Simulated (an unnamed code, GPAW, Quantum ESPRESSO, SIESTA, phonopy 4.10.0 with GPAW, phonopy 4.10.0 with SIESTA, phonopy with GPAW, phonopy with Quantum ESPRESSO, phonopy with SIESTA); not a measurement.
# BaSi3 (Fm-3m): frozen phonons in the unit cell, part 2 of 3

Is this structure of BaSi3 (Fm-3m) stable at the zone centre, and do the programs agree?

Quantum ESPRESSO 7.5; DFT PBE, plane waves, GBRV ultrasoft pseudopotentials (first level; the others are named where they enter).

So far, highest optical zone-centre mode (no LO-TO term) (cm⁻¹): step 5 (from forces to phonons, Quantum ESPRESSO PBE (own cell)) 200.

The structure was built from a prototype and need not be the compound's stable phase.

## (7) Force constants by phonopy, GPAW PBE

Level of this step: DFT PBE, scalar-relativistic, plane waves, GPAW PAW setups (phonopy 4.10.0 with GPAW).

The input, phonons.py:

```python
import numpy as np
import phonopy

ph = phonopy.load('phonopy_disp.yaml', produce_fc=False, is_nac=False)
f = np.load('forces.npy')
ph.forces = f - f.mean(axis=1, keepdims=True)
ph.produce_force_constants()
ph.symmetrize_force_constants()
ph.run_qpoints([[0, 0, 0]])
print('THz', np.round(ph.qpoints.frequencies[0], 3))
ph.set_irreps([0, 0, 0], degeneracy_tolerance=0.05)
ph.show_irreps()
```

The run is started by

```
> python phonons.py
```

The program printed:

```text
THz [-0.    -0.    -0.     2.238  2.238  2.238  3.868  3.868  3.868  6.07
  6.07   6.07 ]

-------------------------------
  Irreducible representations
-------------------------------
q-point: [0. 0. 0.]
Point group: m-3m
Point group at q-point: m-3m

Original rotation matrices:

     1         2         3         4         5         6
 --------  --------  --------  --------  --------  --------
  1  0  0  -1  0  0   1  1  1  -1 -1 -1   0  1  0   0 -1  0
  0  1  0   0 -1  0   0  0 -1   0  0  1   1  0  0  -1  0  0
  0  0  1   0  0 -1  -1  0  0   1  0  0  -1 -1 -1   1  1  1

     7         8         9        10        11        12
 --------  --------  --------  --------  --------  --------
  0  0 -1   0  0  1   0  0  1   0  0 -1  -1  0  0   1  0  0
  1  1  1  -1 -1 -1  -1 -1 -1   1  1  1   0 -1  0   0  1  0
  0 -1  0   0  1  0   1  0  0  -1  0  0   1  1  1  -1 -1 -1

    13        14        15        16        17        18
 --------  --------  --------  --------  --------  --------
 -1 -1 -1   1  1  1   0 -1  0   0  1  0   0  0  1   0  0 -1
  0  0  1   0  0 -1  -1  0  0   1  0  0   0  1  0   0 -1  0
  0  1  0   0 -1  0   0  0 -1   0  0  1  -1 -1 -1   1  1  1

    19        20        21        22        23        24
 --------  --------  --------  --------  --------  --------
 -1  0  0   1  0  0  -1 -1 -1   1  1  1   0 -1  0   0  1  0
  0  0 -1   0  0  1   1  0  0  -1  0  0   1  1  1  -1 -1 -1
  0 -1  0   0  1  0   0  0  1   0  0 -1  -1  0  0   1  0  0

    25        26        27        28        29        30
 --------  --------  --------  --------  --------  --------
  1  0  0  -1  0  0   1  1  1  -1 -1 -1   0  1  0   0 -1  0
 -1 -1 -1   1  1  1   0 -1  0   0  1  0   0  0  1   0  0 -1
  0  1  0   0 -1  0   0  0 -1   0  0  1   1  0  0  -1  0  0

    31        32        33        34        35        36
 --------  --------  --------  --------  --------  --------
  0  0 -1   0  0  1  -1 -1 -1   1  1  1   0 -1  0   0  1  0
[...]
37        38        39        40        41        42
 --------  --------  --------  --------  --------  --------
[...]
43        44        45        46        47        48
 --------  --------  --------  --------  --------  --------
[...]
Transformation matrix:

-0.500  0.000 -0.500
 0.000  0.500  0.500
 0.500  0.500  0.000

Rotation matrices after transformation matrix:

     E         i        C4        S4       C4^2       sgh
 --------  --------  --------  --------  --------  --------
[...]
C4        S4       C4^2       sgh       C2        sgd
 --------  --------  --------  --------  --------  --------
[...]
C4^2       sgh       C2        sgd       C3        S6
 --------  --------  --------  --------  --------  --------
[...]
C2        sgd       C3        S6        C4        S4
 --------  --------  --------  --------  --------  --------
[...]
C3        S6        C2        sgd       C3        S6
 --------  --------  --------  --------  --------  --------
[...]
C4        S4        C3        S6        C4        S4
 --------  --------  --------  --------  --------  --------
[...]
0  1  0   0 -1  0   0  0  1   0  0 -1   0  0  1   0  0 -1
  1  0  0  -1  0  0   1  0  0  -1  0  0   0 -1  0   0  1  0

    C3        S6        C2        sgd       C3        S6
 --------  --------  --------  --------  --------  --------
  0 -1  0   0  1  0  -1  0  0   1  0  0   0 -1  0   0  1  0
  0  0  1   0  0 -1   0  0  1   0  0 -1   0  0 -1   0  0  1
 -1  0  0   1  0  0   0  1  0   0 -1  0   1  0  0  -1  0  0

    C2        sgd       C3        S6        C4        S4
 --------  --------  --------  --------  --------  --------
 -1  0  0   1  0  0   0  1  0   0 -1  0   1  0  0  -1  0  0
  0  0 -1   0  0  1   0  0 -1   0  0  1   0  0 -1   0  0  1
  0 -1  0   0  1  0  -1  0  0   1  0  0   0  1  0   0 -1  0

Character table:

  1 (   0.000): T1u
    ( 3,   0.0) ( 3, 180.0) ( 1,   0.0) ( 1, 180.0) ( 1, 180.0) ( 1,   0.0)
    ( 1,   0.0) ( 1, 180.0) ( 1, 180.0) ( 1,   0.0) ( 1, 180.0) ( 1,   0.0)
    ( 1, 180.0) ( 1,   0.0) ( 1, 180.0) ( 1,   0.0) ( 0,   0.0) ( 0,   0.0)
    ( 1, 180.0) ( 1,   0.0) ( 0,   0.0) ( 0,   0.0) ( 1,   0.0) ( 1, 180.0)
    ( 0,   0.0) ( 0,   0.0) ( 1, 180.0) ( 1,   0.0) ( 0,   0.0) ( 0,   0.0)
    ( 1,   0.0) ( 1, 180.0) ( 0,   0.0) ( 0,   0.0) ( 1,   0.0) ( 1, 180.0)
    ( 0,   0.0) ( 0,   0.0) ( 1, 180.0) ( 1,   0.0) ( 0,   0.0) ( 0,   0.0)
    ( 1, 180.0) ( 1,   0.0) ( 0,   0.0) ( 0,   0.0) ( 1,   0.0) ( 1, 180.0)

  4 (   2.238): T1u
    ( 3,   0.0) ( 3, 180.0) ( 1,   0.0) ( 1, 180.0) ( 1, 180.0) ( 1,   0.0)
    ( 1,   0.0) ( 1, 180.0) ( 1, 180.0) ( 1,   0.0) ( 1, 180.0) ( 1,   0.0)
    ( 1, 180.0) ( 1,   0.0) ( 1, 180.0) ( 1,   0.0) ( 0,   0.0) ( 0,   0.0)
    ( 1, 180.0) ( 1,   0.0) ( 0,   0.0) ( 0,   0.0) ( 1,   0.0) ( 1, 180.0)
    ( 0,   0.0) ( 0,   0.0) ( 1, 180.0) ( 1,   0.0) ( 0,   0.0) ( 0,   0.0)
    ( 1,   0.0) ( 1, 180.0) ( 0,   0.0) ( 0,   0.0) ( 1,   0.0) ( 1, 180.0)
    ( 0,   0.0) ( 0,   0.0) ( 1, 180.0) ( 1,   0.0) ( 0,   0.0) ( 0,   0.0)
    ( 1, 180.0) ( 1,   0.0) ( 0,   0.0) ( 0,   0.0) ( 1,   0.0) ( 1, 180.0)

  7 (   3.868): T2g
[...]
10 (   6.070): T1u
    ( 3,   0.0) ( 3, 180.0) ( 1,   0.0) ( 1, 180.0) ( 1, 180.0) ( 1,   0.0)
    ( 1,   0.0) ( 1, 180.0) ( 1, 180.0) ( 1,   0.0) ( 1, 180.0) ( 1,   0.0)
    ( 1, 180.0) ( 1,   0.0) ( 1, 180.0) ( 1,   0.0) ( 0,   0.0) ( 0,   0.0)
    ( 1, 180.0) ( 1,   0.0) ( 0,   0.0) ( 0,   0.0) ( 1,   0.0) ( 1, 180.0)
    ( 0,   0.0) ( 0,   0.0) ( 1, 180.0) ( 1,   0.0) ( 0,   0.0) ( 0,   0.0)
    ( 1,   0.0) ( 1, 180.0) ( 0,   0.0) ( 0,   0.0) ( 1,   0.0) ( 1, 180.0)
    ( 0,   0.0) ( 0,   0.0) ( 1, 180.0) ( 1,   0.0) ( 0,   0.0) ( 0,   0.0)
    ( 1, 180.0) ( 1,   0.0) ( 0,   0.0) ( 0,   0.0) ( 1,   0.0) ( 1, 180.0)
```

Numbers from this step:

| Item | Value |
| --- | --- |
| highest optical zone-centre mode (no LO-TO term) | 202.5 cm⁻¹ |
| lowest optical zone-centre mode | 74.66 cm⁻¹ |

No LO-TO term; unit eigenvectors of the mass-weighted matrix. The modes at Γ (shares of kinetic energy by element, %):

```
mode  frequency (cm⁻¹)  symmetry  Ba %  Si %
   1               0.0       T1u    62    38
   2               0.0       T1u    62    38
   3               0.0       T1u    62    38
   4              74.7       T1u     6    94
   5              74.7       T1u     6    94
   6              74.7       T1u     6    94
   7             129.0       T2g     0   100
   8             129.0       T2g     0   100
   9             129.0       T2g     0   100
  10             202.5       T1u    32    68
  11             202.5       T1u    32    68
  12             202.5       T1u    32    68
```

The highest optical mode goes from 200.1 cm⁻¹ in the first level to 202.5 cm⁻¹ in the same cell.

## (8) Side by side: Quantum ESPRESSO PBE GBRV ultrasoft 40 (own cell) and GPAW PBE 600

Modes are matched by rank at each shared wavevector, so modes of unlike symmetry can be paired where their order differs.

Worked out from the results:

```
root-mean-square difference : 1.37 cm⁻¹
largest difference          : 2.33 cm⁻¹
```

Mode numbers are those of the first run; the acoustic modes at Γ are left out. Frequencies side by side, by row:

```csv
q (reciprocal lattice),mode,Quantum ESPRESSO PBE GBRV ultrasoft 40 (own cell) (cm⁻¹),GPAW PBE 600 (cm⁻¹)
0 0 0,4,74.22,74.66
0 0 0,5,74.22,74.66
0 0 0,6,74.22,74.66
0 0 0,7,129.1,129
0 0 0,8,129.1,129
0 0 0,9,129.1,129
0 0 0,10,200.1,202.5
0 0 0,11,200.1,202.5
0 0 0,12,200.1,202.5
```

The largest difference on the solved modes is 2.3 cm⁻¹, 1.2 % of the first level's highest frequency.

## (9) Forces on displaced atoms, SIESTA PBE TZP

Strictly confined atomic orbitals (TZP) keep the basis small; forces then carry an error of the basis and a ripple from the real-space grid.

This step: DFT PBE, numerical atomic orbitals (TZP), PseudoDojo norm-conserving pseudopotentials converted to PSML (SIESTA 5.4.2).

The input, forces.py:

```python
import os
import numpy as np
from ase.io import read, write
from ase.units import Rydberg
from ase.calculators.siesta import Siesta
from ase.calculators.siesta.parameters import Species
from glob import glob

def calculator(label):
    return Siesta(label='siesta', directory=label, command='mpirun -n 4 siesta < PREFIX.fdf > PREFIX.out', xc='PBE', basis_set='TZP',
                  energy_shift=0.01 * Rydberg, mesh_cutoff=800 * Rydberg, spin='non-polarized', pseudo_path=os.path.abspath('pseudo'), symlink_pseudos=True,
                  species=[Species(symbol=e, basis_set='TZP', pseudopotential=e + '.psml') for e in ['Ba', 'Si']],
                  fdf_arguments={'kgrid.MonkhorstPack': ['10 0 0 0.0', '0 10 0 0.0', '0 0 10 0.0'], 'SCF.DM.Tolerance': 1e-6, 'MaxSCFIterations': 200, 'SCF.MustConverge': True,
                                 'ElectronicTemperature': '0.1 eV', 'SCF.Mixer.Weight': 0.2, 'SCF.Mixer.History': 8, 'Diag.ParallelOverK': True,
                                 'Grid.CellSampling': ['0.5 0.5 0.0', '0.5 0.0 0.5', '0.0 0.5 0.5']})

forces = []
for name in sorted(glob('POSCAR-*')):
    atoms = read(name, format='vasp')
    atoms.calc = calculator(name.replace('POSCAR', 'disp'))
    forces.append(atoms.get_forces())
    print(name, 'energy', round(atoms.get_potential_energy(), 6), 'eV  largest force', round(float(abs(forces[-1]).max()), 5), 'eV/A', flush=True)
np.save('forces.npy', np.array(forces))
```

The input, POSCAR:

```
Ba Si
 1.0000000000000000
    -3.5797005999999985    0.0000000000000000    3.5797005999999985
     0.0000000000000000    3.5797005999999976    3.5797005999999980
    -3.5797005999999985    3.5797005999999976    0.0000000000000000
 Ba  Si 
   1   3
Direct
 -0.0000000000000000  0.0000000000000000  0.0000000000000000
  0.5000000000000000  0.4999999999999999  0.5000000000000000
  0.7500000000000001  0.7499999999999999  0.7499999999999999
  0.2500000000000000  0.2500000000000000  0.2500000000000000
```

The input, displace.py:

```python
import phonopy
from phonopy.interface.calculator import read_crystal_structure, write_supercells_with_displacements

cell, info = read_crystal_structure('POSCAR', interface_mode='vasp')
ph = phonopy.Phonopy(cell, supercell_matrix=[1, 1, 1], primitive_matrix='P')
ph.generate_displacements(distance=0.02)
write_supercells_with_displacements('vasp', ph.supercell, ph.supercells_with_displacements)
ph.save('phonopy_disp.yaml')
print(len(ph.supercells_with_displacements), 'displaced supercells of', len(ph.supercell), 'atoms')
```

The run is started by

```
> python displace.py
> python forces.py
```

The program printed:

```text
POSCAR-001 energy -1105.058176 eV  largest force 0.15126 eV/A
POSCAR-002 energy -1105.059834 eV  largest force 0.03429 eV/A
POSCAR-003 energy -1105.059539 eV  largest force 0.06062 eV/A
```

Hardware: 4 MPI ranks of Arm Neoverse V2, shared host.

Worked out from the results:

- net force left over, by displaced cell: 2.00e-5, 2.00e-4, 9.00e-5 eV/Å

The largest force components lie between 0.034 and 0.15 eV/Å.

## (10) From forces to phonons, SIESTA PBE TZP

phonons.py is that of step 7.

The run is started by

```
> python phonons.py
```

The program printed:

```text
THz [-0.     0.     0.     4.891  4.891  4.891  5.35   5.35   5.35   7.412
  7.412  7.412]

-------------------------------
  Irreducible representations
-------------------------------
q-point: [0. 0. 0.]
Point group: m-3m
Point group at q-point: m-3m

Original rotation matrices:

     1         2         3         4         5         6
 --------  --------  --------  --------  --------  --------
  1  0  0  -1  0  0   1  1  1  -1 -1 -1   0  1  0   0 -1  0
  0  1  0   0 -1  0   0  0 -1   0  0  1   1  0  0  -1  0  0
  0  0  1   0  0 -1  -1  0  0   1  0  0  -1 -1 -1   1  1  1

     7         8         9        10        11        12
 --------  --------  --------  --------  --------  --------
[...]
13        14        15        16        17        18
 --------  --------  --------  --------  --------  --------
[...]
37        38        39        40        41        42
[...]
43        44        45        46        47        48
[...]
Transformation matrix:

-0.500  0.000 -0.500
 0.000  0.500  0.500
 0.500  0.500  0.000
[...]
C4^2       sgh       C2        sgd       C3        S6
[...]
C2        sgd       C3        S6        C4        S4
[...]
C3        S6        C2        sgd       C3        S6
[...]
C4        S4        C3        S6        C4        S4
[...]
C3        S6        C2        sgd       C3        S6
 --------  --------  --------  --------  --------  --------
[...]
C2        sgd       C3        S6        C4        S4
 --------  --------  --------  --------  --------  --------
[...]
0  0 -1   0  0  1   0  0 -1   0  0  1   0  0 -1   0  0  1
  0 -1  0   0  1  0  -1  0  0   1  0  0   0  1  0   0 -1  0

Character table:

  1 (  -0.000): T1u
    ( 3,   0.0) ( 3, 180.0) ( 1,   0.0) ( 1, 180.0) ( 1, 180.0) ( 1,   0.0)
    ( 1,   0.0) ( 1, 180.0) ( 1, 180.0) ( 1,   0.0) ( 1, 180.0) ( 1,   0.0)
    ( 1, 180.0) ( 1,   0.0) ( 1, 180.0) ( 1,   0.0) ( 0,   0.0) ( 0,   0.0)
[...]
4 (   4.891): T1u
[...]
7 (   5.350): T2g
[...]
10 (   7.412): T1u
[...]
( 0,   0.0) ( 0,   0.0) ( 1, 180.0) ( 1,   0.0) ( 0,   0.0) ( 0,   0.0)
    ( 1, 180.0) ( 1,   0.0) ( 0,   0.0) ( 0,   0.0) ( 1,   0.0) ( 1, 180.0)
```

Worked out from the results:

* highest optical zone-centre mode (no LO-TO term): 247.2 cm⁻¹
* lowest optical zone-centre mode: 163.1 cm⁻¹

No LO-TO term; unit eigenvectors of the mass-weighted matrix. Modes at Γ, with each element's share of the kinetic energy:

```csv
mode,frequency (cm⁻¹),symmetry,Ba %,Si %
1,0.0,T1u,62,38
2,0.0,T1u,62,38
3,0.0,T1u,62,38
4,163.1,T1u,6,94
5,163.1,T1u,6,94
6,163.1,T1u,6,94
7,178.5,T2g,0,100
8,178.5,T2g,0,100
9,178.5,T2g,0,100
10,247.2,T1u,32,68
11,247.2,T1u,32,68
12,247.2,T1u,32,68
```

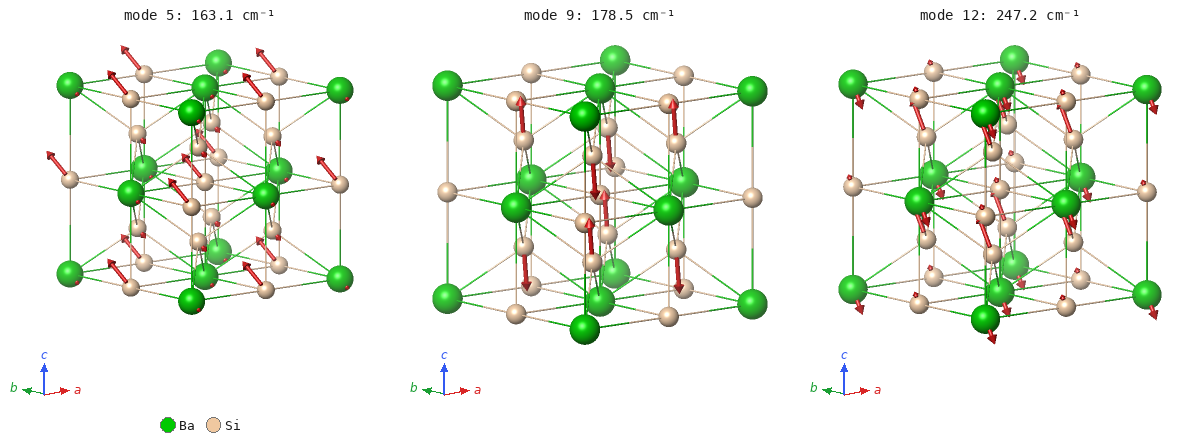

Displacement patterns of modes 5, 9 and 12 at Γ; arrows are exaggerated. Some periodic images of atoms are drawn too.

The highest optical mode goes from 200 cm⁻¹ in the first level to 247 cm⁻¹ in the same cell.

## (11) Side by side: Quantum ESPRESSO PBE GBRV ultrasoft 40 (own cell) and SIESTA PBE TZP

The SIESTA run has an energy shift of 0.01 Ry.

Numbers from this step:

```yaml
root_mean_square_difference: 64.71 cm⁻¹
largest_difference: 88.91 cm⁻¹
```

Optical modes, paired by symmetry label. Frequencies side by side, by row:

| q (reciprocal lattice) | mode | Quantum ESPRESSO PBE GBRV ultrasoft 40 (own cell) (cm⁻¹) | SIESTA PBE TZP (cm⁻¹) |
| --- | --- | --- | --- |
| 0 0 0 | 4 | 74.22 | 163.1 |
| 0 0 0 | 5 | 74.22 | 163.1 |
| 0 0 0 | 6 | 74.22 | 163.1 |
| 0 0 0 | 7 | 129.1 | 178.5 |
| 0 0 0 | 8 | 129.1 | 178.5 |
| 0 0 0 | 9 | 129.1 | 178.5 |
| 0 0 0 | 10 | 200.1 | 247.2 |
| 0 0 0 | 11 | 200.1 | 247.2 |
| 0 0 0 | 12 | 200.1 | 247.2 |

The largest difference on the solved modes is 88.9 cm⁻¹, 44 % of the first level's highest frequency, on a mode that goes from 74 to 163 cm⁻¹. With one functional a miss of this size is no scatter between programs: it points to the atomic-orbital basis or the pseudopotentials of the second run.

## (12) Forces on displaced atoms, SIESTA PBE SZP

Strictly confined atomic orbitals (SZP) keep the basis small; forces then carry an error of the basis and a ripple from the real-space grid.

This step: DFT PBE, numerical atomic orbitals (SZP), PseudoDojo norm-conserving pseudopotentials converted to PSML (SIESTA 5.4.2).

Edit forces.py of step 9 so:

```diff
@@ -9,5 +9,5 @@
 def calculator(label):
-    return Siesta(label='siesta', directory=label, command='mpirun -n 4 siesta < PREFIX.fdf > PREFIX.out', xc='PBE', basis_set='TZP',
-                  energy_shift=0.01 * Rydberg, mesh_cutoff=800 * Rydberg, spin='non-polarized', pseudo_path=os.path.abspath('pseudo'), symlink_pseudos=True,
-                  species=[Species(symbol=e, basis_set='TZP', pseudopotential=e + '.psml') for e in ['Ba', 'Si']],
+    return Siesta(label='siesta', directory=label, command='mpirun -n 4 siesta < PREFIX.fdf > PREFIX.out', xc='PBE', basis_set='SZP',
+                  energy_shift=0.002 * Rydberg, mesh_cutoff=800 * Rydberg, spin='non-polarized', pseudo_path=os.path.abspath('pseudo'), symlink_pseudos=True,
+                  species=[Species(symbol=e, basis_set='SZP', pseudopotential=e + '.psml') for e in ['Ba', 'Si']],
                   fdf_arguments={'kgrid.MonkhorstPack': ['10 0 0 0.0', '0 10 0 0.0', '0 0 10 0.0'], 'SCF.DM.Tolerance': 1e-6, 'MaxSCFIterations': 200, 'SCF.MustConverge': True,
```

POSCAR is that of step 9.

displace.py is that of step 9.

The run is started by

```
> python displace.py
> python forces.py
```

The program printed:

```text
POSCAR-001 energy -1104.157399 eV  largest force 0.15792 eV/A
POSCAR-002 energy -1104.159334 eV  largest force 0.02348 eV/A
POSCAR-003 energy -1104.158799 eV  largest force 0.06724 eV/A
```

Worked out from the results:

```
net force left over, by displaced cell : 4.00e-5, 1.00e-5, 3.00e-5 eV/Å
```

The largest force components lie between 0.023 and 0.16 eV/Å.

(Part 2 of 3 ends here.)

[Host names and launcher messages were left out of these logs when they were recorded.]

[Logs are printed without paths, hosts, clocks, repeated set-up lines and the standing remarks that a program may print on its own settings, such as how far it seeks lower states.]

[Hosts, paths, dates, database ids (printed as entryN), source tags and the programs' standing remarks are cut or masked in the printed files.]
